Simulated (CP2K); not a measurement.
# AM1 run of CH6FNSi (SMILES NC(F)[SiH3])

What is the vertical ionisation energy of CH6FNSi at AM1? 

The calculation is run with CP2K 2026.2.

3 further runs of the same task are left out: 1 that didn't finish, 2 set aside as unsound or not needed.

## (1) The structure to begin with

CH6FNSi has 10 atoms, charge 0, and is taken as a singlet. As SMILES, `NC(F)[SiH3]`. Geometry: relaxed at PBE0-D4/def2-TZVP. This is one conformer, not always the lowest.

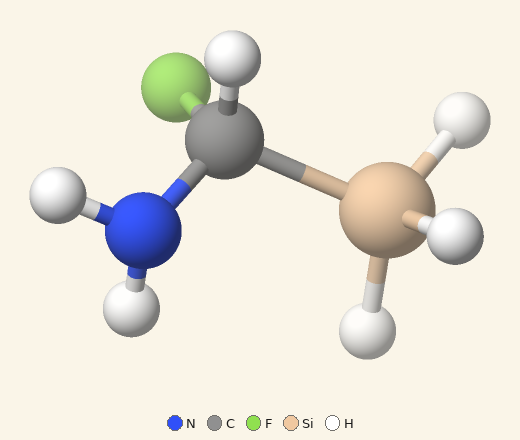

The structure, seen from a chosen angle (nitrogen blue, carbon grey, fluorine green, silicon light orange, hydrogen white).

## (2) A single-point energy at AM1

Input file run.inp:

```
&FORCE_EVAL
    METHOD Quickstep
    &DFT
        &QS
            METHOD AM1
            EPS_DEFAULT 1.0E-10
            &SE
                &COULOMB
                    CUTOFF [angstrom] 50
                    RC_RANGE [angstrom] 0
                &END COULOMB
                &EXCHANGE
                    CUTOFF [angstrom] 50
                    RC_RANGE [angstrom] 0
                &END EXCHANGE
            &END SE
        &END QS
        # isolated system
        &POISSON
            PERIODIC NONE
            POISSON_SOLVER ANALYTIC
        &END POISSON
        # self-consistent field
        &SCF
            SCF_GUESS ATOMIC
            EPS_SCF 1.0E-06
            MAX_SCF 40
            &OT
                MINIMIZER CG
                PRECONDITIONER FULL_SINGLE_INVERSE
            &END OT
            &OUTER_SCF
                EPS_SCF 1.0E-06
                MAX_SCF 8
            &END OUTER_SCF
        &END SCF
        # extra output
        &PRINT
            &MOMENTS
                PERIODIC F
                REFERENCE COM
                MAX_MOMENT 1
            &END MOMENTS
            &MO_CUBES
                NLUMO 5
                NHOMO -1
                WRITE_CUBE F
            &END MO_CUBES
            &HIRSHFELD OFF
            &END HIRSHFELD
        &END PRINT
    &END DFT
    # structure
    &SUBSYS
        # box in angstrom
        &CELL
            ABC 10.6 11.8 11.4
            PERIODIC NONE
        &END CELL
        &COORD
            UNIT bohr
            N     -1.3403827     2.0904150    -1.2920058
            C      0.8607702     0.9042340    -0.4068580
            F      2.4751633     0.0740773    -2.3929602
            Si     0.0822031    -1.9656931     1.6227078
            H     -2.4842340     0.9301232    -2.2871355
            H     -1.0083579     3.6915800    -2.2803325
            H      1.9859132     2.2793877     0.6527114
            H     -1.7806889    -3.5377563     0.2222318
            H     -1.0414281    -1.1126707     4.0485492
            H      2.4078890    -3.4504509     2.1185720
        &END COORD
        &TOPOLOGY
            &CENTER_COORDINATES
            &END CENTER_COORDINATES
        &END TOPOLOGY
    &END SUBSYS
&END FORCE_EVAL

&GLOBAL
    PROJECT_NAME run
    RUN_TYPE ENERGY
    PRINT_LEVEL MEDIUM
&END GLOBAL
```

Command:

```sh
OMP_NUM_THREADS=1 cp2k.psmp -i run.inp > run.out 2>&1
```

The program printed:

```text
CP2K| version string:                                       CP2K version 2026.2
[...]
 GLOBAL| Method name                                                        CP2K
[...]
 GLOBAL| Run type                                                         ENERGY
[...]
                             - Atoms:                                         10
[...]
                             - Spherical basis functions:                     22
[...]
 Number of electrons:                                                         26
[...]
     1 OT CG       0.80E-01    0.0     0.31402006       -32.1782521131 -3.22E+01
[...]
    11 OT CG       0.22E+00    0.0     0.00000078       -36.2589677854 -8.26E-11
  *** SCF run converged in    11 steps ***
  Core-core repulsion energy [eV]:                           1703.25467301912067
  Core Hamiltonian energy [eV]:                             -1588.26611744353659
  Two-electron integral energy [eV]:                        -2203.29049245534588
  Electronic energy [eV]:                                   -2689.91136367120953
  Total energy [eV]:                                         -986.65669065208897
  Atomic reference energy [eV]:                               984.28057960787771
  Heat of formation [kcal/mol]:                               -54.79442673028813
[...]
 SE_DIPOLE| Moment [Debye]          0.54354505       0.00690801      -0.25390561
 SE_DIPOLE| Derivative [a.u.]       0.00000000       0.00000000       0.00000000
 *** WARNING in qs_scf_post_se.F:140 :: Printing of MO cube files not ***
 *** implemented for Semi-Empirical method.                           ***
 ENERGY| Total FORCE_EVAL ( QS ) energy [hartree]            -36.258967785438976
[...]
```

Run time: 1.8 s. Hardware: 1 thread of Intel Xeon at 2.70GHz, shared host; peak memory 0.19 GiB.

## (3) The doublet cation

Input file gas.inp:

```
&FORCE_EVAL
 METHOD QS
 &DFT
  CHARGE 1
  MULTIPLICITY 2
  UKS T
  &QS
   METHOD AM1
   EPS_DEFAULT 1.0E-10
   &SE
    &COULOMB
     CUTOFF [angstrom] 50
     RC_RANGE [angstrom] 0
    &END COULOMB
    &EXCHANGE
     CUTOFF [angstrom] 50
     RC_RANGE [angstrom] 0
    &END EXCHANGE
   &END SE
  &END QS
  &POISSON
   PERIODIC NONE
   POISSON_SOLVER ANALYTIC
  &END POISSON
  &SCF
   SCF_GUESS ATOMIC
   EPS_SCF 1.0E-06
   MAX_SCF 40
   &OT ON
    MINIMIZER CG
    PRECONDITIONER FULL_SINGLE_INVERSE
   &END OT
   &OUTER_SCF
    EPS_SCF 1.0E-06
    MAX_SCF 8
   &END OUTER_SCF
  &END SCF
  # extra output
  &PRINT
   &MOMENTS
    PERIODIC F
    REFERENCE COM
    MAX_MOMENT 1
   &END MOMENTS
   &MO_CUBES
    NLUMO 5
    NHOMO -1
    WRITE_CUBE F
   &END MO_CUBES
   &HIRSHFELD OFF
   &END HIRSHFELD
  &END PRINT
 &END DFT
 # structure
 &SUBSYS
  # vacuum box
  &CELL
   ABC [angstrom] 10.6 11.8 11.4
   PERIODIC NONE
  &END CELL
  &COORD
   UNIT bohr
   N     -1.3403827     2.0904150    -1.2920058
   C      0.8607702     0.9042340    -0.4068580
   F      2.4751633     0.0740773    -2.3929602
   Si     0.0822031    -1.9656931     1.6227078
   H     -2.4842340     0.9301232    -2.2871355
   H     -1.0083579     3.6915800    -2.2803325
   H      1.9859132     2.2793877     0.6527114
   H     -1.7806889    -3.5377563     0.2222318
   H     -1.0414281    -1.1126707     4.0485492
   H      2.4078890    -3.4504509     2.1185720
  &END COORD
  &TOPOLOGY
   &CENTER_COORDINATES
   &END CENTER_COORDINATES
  &END TOPOLOGY
 &END SUBSYS
&END FORCE_EVAL

&GLOBAL
 PROJECT gas
 RUN_TYPE ENERGY
 PRINT_LEVEL MEDIUM
&END GLOBAL
```

Command:

```sh
OMP_NUM_THREADS=1 cp2k.psmp -i gas.inp > gas.out 2>&1
```

The program printed:

```text
CP2K| version string:                                       CP2K version 2026.2
[...]
 GLOBAL| Method name                                                        CP2K
[...]
 GLOBAL| Run type                                                         ENERGY
[...]
                             - Atoms:                                         10
[...]
                             - Spherical basis functions:                     22
[...]
 Number of electrons:                                                         13
[...]
     1 OT CG       0.80E-01    0.0     0.16962645       -31.7915644363 -3.18E+01
[...]
    32 OT CG       0.49E+00    0.0     0.00000090       -35.8968890717 -2.61E-10
  *** SCF run converged in    32 steps ***
  Core-core repulsion energy [eV]:                           1703.25467301912067
  Core Hamiltonian energy [eV]:                             -1542.22200796816605
  Two-electron integral energy [eV]:                        -2275.67338567701563
  Electronic energy [eV]:                                   -2680.05870080667410
  Total energy [eV]:                                         -976.80402778755331
  Atomic reference energy [eV]:                               984.28057960787771
  Heat of formation [kcal/mol]:                               172.41339453054431
[...]
 SE_DIPOLE| Moment [Debye]          3.61187213      -4.04519365       1.32826529
 SE_DIPOLE| Derivative [a.u.]       0.00000000       0.00000000       0.00000000
 *** WARNING in qs_scf_post_se.F:140 :: Printing of MO cube files not ***
 *** implemented for Semi-Empirical method.                           ***
 ENERGY| Total FORCE_EVAL ( QS ) energy [hartree]            -35.896889071747914
[...]
```

Run time: 2.7 s. Hardware: 1 thread of Intel Xeon at 2.70GHz, shared host; peak memory 0.19 GiB.

## (4) Summary of results

At AM1:

```
                                          quantity           value
                     singlet CH6FNSi: total energy    -36.25897 Eh
                    singlet CH6FNSi: dipole moment          0.60 D
                singlet CH6FNSi: heat of formation  -54.8 kcal/mol
                      doublet cation: total energy    -35.89689 Eh
                 doublet cation: heat of formation  172.4 kcal/mol
vertical ionisation energy (to the doublet cation)        9.853 eV
```

**Reading.** The vertical ionisation energy comes to 9.85 eV (227 kcal/mol).
